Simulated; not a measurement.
## CHF4: one change and its effect

System: CHF4, charge −1.
Method of run 1: RHF/def2-SVPD.

Text and figures count atoms from 1; the logs count them from 0 in places.

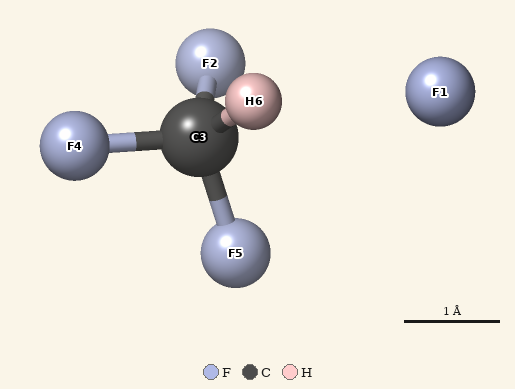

**Figure 1.** The structure as given in the input (ball-and-stick view, seen at a tilt; atoms are numbered from 1 in the order of the input). Bond lengths as drawn: C–F 1.33 Å and C–H 1.11 Å.

The input, run 1:
```yaml
crystal:
  periodic: [false, false, false]
  atoms:
    - { symbol: F, position_ang: [-1.396802, 0.799213, -1.912591] }
    - { symbol: F, position_ang: [-0.031482, 1.111297, 1.042064] }
    - { symbol: C, position_ang: [-0.009483, -0.046773, 0.380929] }
    - { symbol: F, position_ang: [1.047319, -0.715249, 0.844629] }
    - { symbol: F, position_ang: [-1.082478, -0.724775, 0.790448] }
    - { symbol: H, position_ang: [0.017887, 0.088248, -0.718659] }
total_charge: -1
basis:
  gaussian: { orbitals: def2-SVPD }
hamiltonian:
  xc: hf
output:
  forces: true
```

Launched with:
```bash
dft run input.yaml --threads 1 --pin off --max-ram 2560MiB --backend cpu --events-out ev --progress --plain --runs-dir out
```

Hardware: 1 thread of Arm Neoverse V2, 112 GiB of memory available, shared host.

Output (run 1):
```
Engine: dft, aarch64-unknown-linux-gnu
Functional definition: HF
  exchange = exact_x
  correlation = 0
1165 factors; integrals over basis functions are off by at most 9.0e-4 eV
mean field evaluation 1: about -11856.2822 eV, gradient 4.8e1 eV
mean field evaluation 2: about -11856.3625 eV, gradient 4.8e1 eV
mean field evaluation 4: about -11861.2119 eV, gradient 4.9e0 eV
mean field evaluation 8: about -11861.2682 eV, gradient 1.2e-1 eV
mean field -11861.26821652 eV, -435.8935671007 hartree, gradient 3.4e-5 eV, S^2 0.000000; 0 other end points of the search recorded, 0 dependent functions left out
the calculation of the forces begins
reference -11861.26821652 eV, -435.8935671007 hartree; 22, 22 occupied and 98, 98 virtual orbitals, 1165 factors
Total energy: -11861.26821652 eV, -435.8935671007 hartree
Atom 0 at    -1.396802     0.799213    -1.912591 Å, force     0.309210    -0.108036     0.037362 eV/Å
Atom 1 at    -0.031482     1.111297     1.042064 Å, force     0.155887    -0.366357    -0.443994 eV/Å
Atom 2 at    -0.009483    -0.046773     0.380929 Å, force    -0.683111     0.218806     0.024314 eV/Å
Atom 3 at     1.047319    -0.715249     0.844629 Å, force     0.185856    -0.078981    -0.058652 eV/Å
Atom 4 at    -1.082478    -0.724775     0.790448 Å, force     0.599134     0.225855    -0.400631 eV/Å
Atom 5 at     0.017887     0.088248    -0.718659 Å, force    -0.566975     0.108713     0.841602 eV/Å
Dipole moment:     0.953022    -0.561738     1.420658 e Å
```

For run 2 the input was changed thus:
```diff
-    - { symbol: F, position_ang: [-1.396802, 0.799213, -1.912591] }
+    - { symbol: F, position_ang: [0.066874, 0.329841, -2.686278] }
```

Predict how the results change.

With the same method and basis, run 2 lies 3.3 kcal/mol lower. The largest force goes from 1.021 to 0.529 eV/Å.

Output (run 2):
```
Engine: dft, aarch64-unknown-linux-gnu
Functional definition: HF
  exchange = exact_x
  correlation = 0
1165 factors; integrals over basis functions are off by at most 9.0e-4 eV
mean field evaluation 1: about -11856.3678 eV, gradient 4.8e1 eV
mean field evaluation 2: about -11856.4466 eV, gradient 4.8e1 eV
mean field evaluation 4: about -11861.3551 eV, gradient 5.0e0 eV
mean field evaluation 8: about -11861.4130 eV, gradient 1.2e-1 eV
mean field -11861.41303896 eV, -435.8988892272 hartree, gradient 3.4e-5 eV, S^2 0.000000; 0 other end points of the search recorded, 0 dependent functions left out
the calculation of the forces begins
reference -11861.41303896 eV, -435.8988892272 hartree; 22, 22 occupied and 98, 98 virtual orbitals, 1165 factors
Total energy: -11861.41303896 eV, -435.8988892272 hartree
Atom 0 at     0.066874     0.329841    -2.686278 Å, force    -0.013064    -0.064423     0.524698 eV/Å
Atom 1 at    -0.031482     1.111297     1.042064 Å, force     0.008141    -0.179522    -0.288440 eV/Å
Atom 2 at    -0.009483    -0.046773     0.380929 Å, force    -0.000786    -0.003814     0.030970 eV/Å
Atom 3 at     1.047319    -0.715249     0.844629 Å, force    -0.178960     0.137279    -0.254189 eV/Å
Atom 4 at    -1.082478    -0.724775     0.790448 Å, force     0.190440     0.138945    -0.244807 eV/Å
Atom 5 at     0.017887     0.088248    -0.718659 Å, force    -0.005771    -0.028464     0.231767 eV/Å
Dipole moment:    -0.049053    -0.241945     1.970447 e Å
```

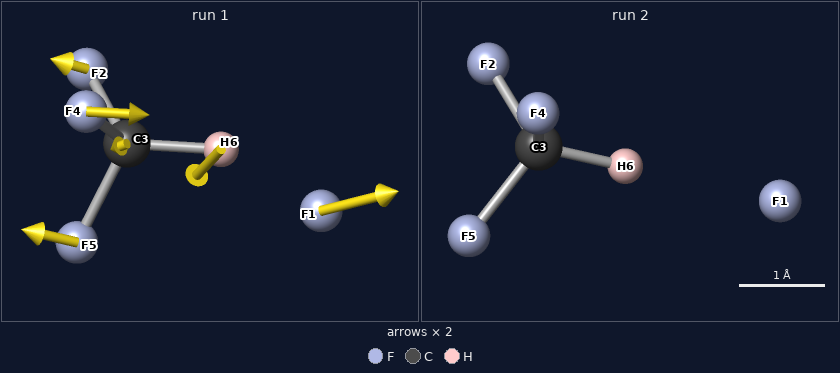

**Figure 2.** The two input geometries at one scale (ball-and-stick view, seen at a tilt). The yellow arrows on the first give the shifts of the atoms after the best rigid fit, magnified 2 times. The atom that moves furthest after the best rigid fit is F1 (0.56 Å). By element the largest moves are F 0.56 Å, H 0.52 Å, C 0.14 Å.

The two runs side by side:

| quantity | run 1 | run 2 |
| --- | --- | --- |
| outcome | converged | converged |
| total energy (hartree) | −435.893567 | −435.898889 |
| largest force (eV/Å) | 1.021 | 0.529 |
| basis functions | 120 | 120 |
| wall time (shared host) | 2.1 s | 2.1 s |
